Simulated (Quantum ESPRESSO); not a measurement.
# Voltage at the next charge: Ag(111), 4 layers, one monolayer of S on fcc sites against an electrode

Method. Quantum ESPRESSO 7.5, PBE, GBRV ultrasoft; ESM with bc3, a metal electrode 5.80 Å above the top atoms; cell area 7.243 Å²; ions fixed. V is the potential energy of an electron at the electrode over the slab's Fermi level, divided by e, so that it equals the work function at zero charge; positive charge removes electrons.

```
charge (e a cell)  V (V)
                0  5.667
           0.0109  6.949
           0.0217  8.223
```

To predict: What is V at a charge of 0.0435 e, and what capacitance do the rows imply?

**Worked estimate.** The last two rows give dV/dq = (8.223 − 6.949)/(0.0217 − 0.0109) = 118.0 V/e, so C = 1602/(7.243 × 118.0) = 1.88 µF/cm², an effective gap of 8.854/1.88 = 4.72 Å. At constant C, V = 8.223 + 118.0 × 0.0218 = 10.79 V.

**The withheld run.** V = 10.814 V; the estimate misses by −0.02 V, 0.7 % of the step. Over the three intervals C goes 1.88, 1.88 and 1.86 µF/cm².

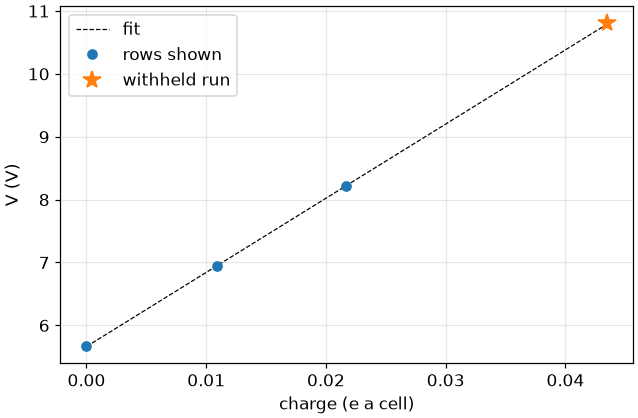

The rows shown, the fit and the withheld run.

Caveats: Vacuum fills the gap; a dielectric or electrolyte would change C. The slab is thin.

Measured cost of this study's runs, whether or not they are used above (Quantum ESPRESSO's pw.x, SCF, PBE, Ag4S, 5 atoms, k-mesh 12×12×1, cutoff 40 Ry): 4 runs, 69 to 94 s each, on 4 MPI ranks of Arm Neoverse V2, shared host.

[Logs are printed without paths, hosts, clocks, repeated set-up lines and the standing remarks that a program may print on its own settings, such as how far it seeks lower states.]
